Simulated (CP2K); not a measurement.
# Pade/SZV-MOLOPT-SR-GTH (core potential) run of NO2F (nitryl fluoride)

What is the energy change on altering one bond length of NO2F (nitryl fluoride) at Pade/SZV-MOLOPT-SR-GTH (core potential)? 

The calculation is run with CP2K 2026.2.

3 further runs of the same task are left out: 2 that didn't finish, 1 set aside as unsound or not needed.

### 1 The molecule

The species is NO2F (4 atoms), meant as a singlet with charge 0. As SMILES, `O=[N+]([O-])F`. The coordinates come from a PBE0-D4/def2-TZVP relaxation.

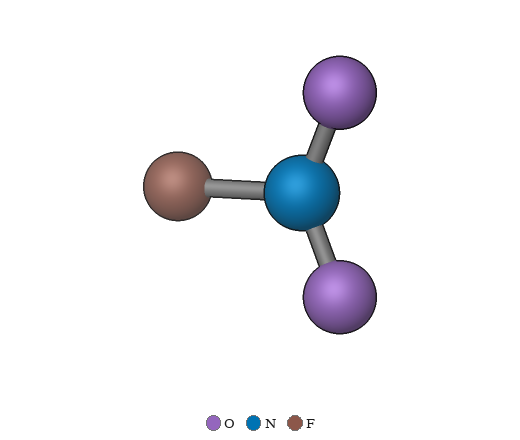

The structure, seen from a chosen angle (oxygen purple, nitrogen blue, fluorine brown).

### 2 The energy at Pade/SZV-MOLOPT-SR-GTH (core potential)

job.inp

```
&GLOBAL
   PROJECT_NAME job
   RUN_TYPE ENERGY
   PRINT_LEVEL MEDIUM
&END GLOBAL

&FORCE_EVAL
   METHOD QUICKSTEP
   &DFT
      BASIS_SET_FILE_NAME BASIS_MOLOPT
      POTENTIAL_FILE_NAME GTH_POTENTIALS
      CHARGE 0
      MULTIPLICITY 1
      # Quickstep
      &QS
         METHOD GPW
         EPS_DEFAULT 1.0E-10
      &END QS
      # plane-wave cutoff in Ry
      &MGRID
         CUTOFF 400
         REL_CUTOFF 50
         NGRIDS 4
      &END MGRID
      &POISSON
         PERIODIC NONE
         POISSON_SOLVER MULTIPOLE
      &END POISSON
      &SCF
         SCF_GUESS ATOMIC
         EPS_SCF 1.0E-06
         MAX_SCF 40
         &OT ON
            MINIMIZER CG
            PRECONDITIONER FULL_ALL
         &END OT
         &OUTER_SCF
            EPS_SCF 1.0E-06
            MAX_SCF 8
         &END OUTER_SCF
      &END SCF
      # functional
      &XC
         &XC_FUNCTIONAL PADE
         &END XC_FUNCTIONAL
      &END XC
      # extra output
      &PRINT
         &MOMENTS
            PERIODIC F
            REFERENCE COM
            MAX_MOMENT 1
         &END MOMENTS
         &MO_CUBES
            NLUMO 1
            NHOMO -1
            WRITE_CUBE F
         &END MO_CUBES
         &HIRSHFELD OFF
         &END HIRSHFELD
      &END PRINT
   &END DFT
   &SUBSYS
      &CELL
         ABC [angstrom] 8.2 8.7 9
         PERIODIC NONE
      &END CELL
      &COORD
         UNIT bohr
         O      0.3558165     0.8880390     2.1169657
         N      0.1506490    -0.1356823     0.1684502
         O      0.9006057    -2.0195125    -0.7122000
         F     -1.4070712     1.2671559    -1.5732159
      &END COORD
      &TOPOLOGY
         &CENTER_COORDINATES
         &END CENTER_COORDINATES
      &END TOPOLOGY
      &KIND O
         BASIS_SET SZV-MOLOPT-SR-GTH-q6
         POTENTIAL GTH-PADE-q6
      &END KIND
      &KIND N
         BASIS_SET SZV-MOLOPT-SR-GTH-q5
         POTENTIAL GTH-PADE-q5
      &END KIND
      &KIND F
         BASIS_SET SZV-MOLOPT-SR-GTH-q7
         POTENTIAL GTH-PADE-q7
      &END KIND
   &END SUBSYS
&END FORCE_EVAL
```

The run is started by

```
OMP_NUM_THREADS=1 cp2k.psmp -i job.inp > job.out 2>&1
```

Output:

```text
CP2K| version string:                                       CP2K version 2026.2
[...]
 GLOBAL| Method name                                                        CP2K
[...]
 GLOBAL| Run type                                                         ENERGY
[...]
 DFT| Spin restricted Kohn-Sham (RKS) calculation                            RKS
 DFT| Multiplicity                                                             1
[...]
 DFT| Charge                                                                   0
[...]
 FUNCTIONAL| PADE:
 QS| Method:                                                                 GPW
[...]
 QS| Density cutoff [a.u.]:                                                200.0
[...]
 QS| Relative density cutoff [a.u.]:                                        25.0
[...]
                             - Atoms:                                          4
[...]
                             - Spherical basis functions:                     16
[...]
 Number of electrons:                                                         24
[...]
     1 OT CG       0.15E+00    0.2     0.39839925       -64.4426822480 -6.44E+01
[...]
    28 OT CG       0.48E-01    0.2     0.00000066       -65.6640097894 -4.99E-12
  *** SCF run converged in    28 steps ***
[...]
  Overlap energy of the core charge distribution:               0.00000017310551
  Self energy of the core charge distribution:               -169.66582064011357
  Core Hamiltonian energy:                                     47.89188578963562
  Hartree energy:                                              69.76162076543170
  Exchange-correlation energy:                                -13.65169587745396
  Total energy:                                               -65.66400978939468
[...]
                     Mulliken Population Analysis
 #  Atom  Element  Kind  Atomic population                           Net charge
       1     O        1          6.160343                             -0.160343
       2     N        2          4.539308                              0.460692
       3     O        1          6.160287                             -0.160287
       4     F        3          7.140063                             -0.140063
 # Total charge                             24.000000                 -0.000000
[...]
  Dipole moment [Debye]
    X=  0.3799568E-01 Y= -0.3430093E-01 Z=  0.4215040E-01  Total=      0.0663090
[...]
 HOMO - LUMO gap [eV] :    3.882286
 ENERGY| Total FORCE_EVAL ( QS ) energy [hartree]            -65.664009789394683
[...]
```

Run time: 11 s. Hardware: 1 thread of Arm Neoverse V2, shared host; peak memory 0.54 GiB.

### 3 The distorted shape at the same level

gas.inp

```
&GLOBAL
   PROJECT_NAME gas
   RUN_TYPE ENERGY
   PRINT_LEVEL MEDIUM
&END
&FORCE_EVAL
   METHOD QS
   &DFT
      BASIS_SET_FILE_NAME BASIS_MOLOPT
      POTENTIAL_FILE_NAME GTH_POTENTIALS
      CHARGE 0
      MULTIPLICITY 1
      &QS
         METHOD GPW
         EPS_DEFAULT 1.0E-10
      &END
      &MGRID
         CUTOFF 400
         REL_CUTOFF 50
         NGRIDS 4
      &END
      &POISSON
         PERIODIC NONE
         POISSON_SOLVER MULTIPOLE
      &END
      &SCF
         SCF_GUESS ATOMIC
         EPS_SCF 1.0E-06
         MAX_SCF 80
         ADDED_MOS 3
         &DIAGONALIZATION
            ALGORITHM STANDARD
         &END
         &MIXING
            METHOD BROYDEN_MIXING
            ALPHA 0.4
            NBUFFER 8
         &END
      &END
      &XC
         &XC_FUNCTIONAL PADE
         &END
      &END
      &PRINT
         &MOMENTS
            PERIODIC F
            REFERENCE COM
            MAX_MOMENT 1
         &END
         &MO ON
            ENERGIES T
            OCCUPATION_NUMBERS T
            NDIGITS 6
            &EACH
               QS_SCF 0
            &END
            ADD_LAST NUMERIC
         &END
         &HIRSHFELD OFF
         &END
      &END
   &END
   &SUBSYS
      &CELL
         ABC [angstrom] 8.3 8.9 9.1
         PERIODIC NONE
      &END
      &COORD
         UNIT bohr
         O      0.5895209     0.6775726     2.3782676
         N      0.3843533    -0.3461487     0.4297521
         O      1.1343100    -2.2299789    -0.4508981
         F     -1.4070712     1.2671559    -1.5732159
      &END
      &TOPOLOGY
         &CENTER_COORDINATES
         &END
      &END
      &KIND O
         BASIS_SET SZV-MOLOPT-SR-GTH-q6
         POTENTIAL GTH-PADE-q6
      &END
      &KIND N
         BASIS_SET SZV-MOLOPT-SR-GTH-q5
         POTENTIAL GTH-PADE-q5
      &END
      &KIND F
         BASIS_SET SZV-MOLOPT-SR-GTH-q7
         POTENTIAL GTH-PADE-q7
      &END
   &END
&END
```

The run is started by

```
OMP_NUM_THREADS=1 cp2k.psmp -i gas.inp > gas.out 2>&1
```

Output:

```text
CP2K| version string:                                       CP2K version 2026.2
[...]
 GLOBAL| Method name                                                        CP2K
[...]
 GLOBAL| Run type                                                         ENERGY
[...]
 DFT| Spin restricted Kohn-Sham (RKS) calculation                            RKS
 DFT| Multiplicity                                                             1
[...]
 DFT| Charge                                                                   0
[...]
 FUNCTIONAL| PADE:
 QS| Method:                                                                 GPW
[...]
 QS| Density cutoff [a.u.]:                                                200.0
[...]
 QS| Relative density cutoff [a.u.]:                                        25.0
[...]
                             - Atoms:                                          4
[...]
                             - Spherical basis functions:                     16
[...]
 Number of electrons:                                                         24
[...]
     1 NoMix/Diag. 0.40E+00    0.2     1.34954557       -66.0887854795 -6.61E+01
[...]
    16 Broy./Diag. 0.40E+00    0.4     0.00000073       -65.6778400139 -1.02E-05
  *** SCF run converged in    16 steps ***
[...]
  Overlap energy of the core charge distribution:               0.00000017310479
  Self energy of the core charge distribution:               -169.66582064011357
  Core Hamiltonian energy:                                     47.60802230124666
  Hartree energy:                                              69.94932523216782
  Exchange-correlation energy:                                -13.56936708029671
  Total energy:                                               -65.67784001389101
[...]
                     Mulliken Population Analysis
 #  Atom  Element  Kind  Atomic population                           Net charge
       1     O        1          6.130640                             -0.130640
       2     N        2          4.562146                              0.437854
       3     O        1          6.130631                             -0.130631
       4     F        3          7.176583                             -0.176583
 # Total charge                             24.000000                 -0.000000
[...]
  Dipole moment [Debye]
    X=  0.4508724E+00 Y= -0.4057294E+00 Z=  0.5037290E+00  Total=      0.7884448
 ENERGY| Total FORCE_EVAL ( QS ) energy [hartree]            -65.677840013891014
[...]
```

Wall time 7.5 s (1 thread of Arm Neoverse V2, shared host); peak memory 0.95 GiB.

### 4 Outcome

Level: Pade/SZV-MOLOPT-SR-GTH (core potential).

| quantity | value |
| --- | --- |
| first shape: total energy | -65.66401 Eh |
| first shape: dipole moment | 0.07 D |
| first shape: HOMO energy | -9.69 eV |
| first shape: LUMO energy | -5.81 eV |
| first shape: HOMO–LUMO gap | 3.88 eV |
| distorted shape: total energy | -65.67784 Eh |
| distorted shape: dipole moment | 0.79 D |
| distorted shape: HOMO energy | -9.21 eV |
| distorted shape: LUMO energy | -6.15 eV |
| distorted shape: HOMO–LUMO gap | 3.06 eV |
| energy change with the N2–F4 bond stretched from 1.442 to 1.659 Å | -0.376 eV |

What this shows: With the N2–F4 bond stretched from 1.442 to 1.659 Å the energy falls by 0.38 eV (36.3 kJ/mol). The first shape isn't relaxed at this level, so the change isn't measured from a minimum. The minimal basis adds a large error of its own.
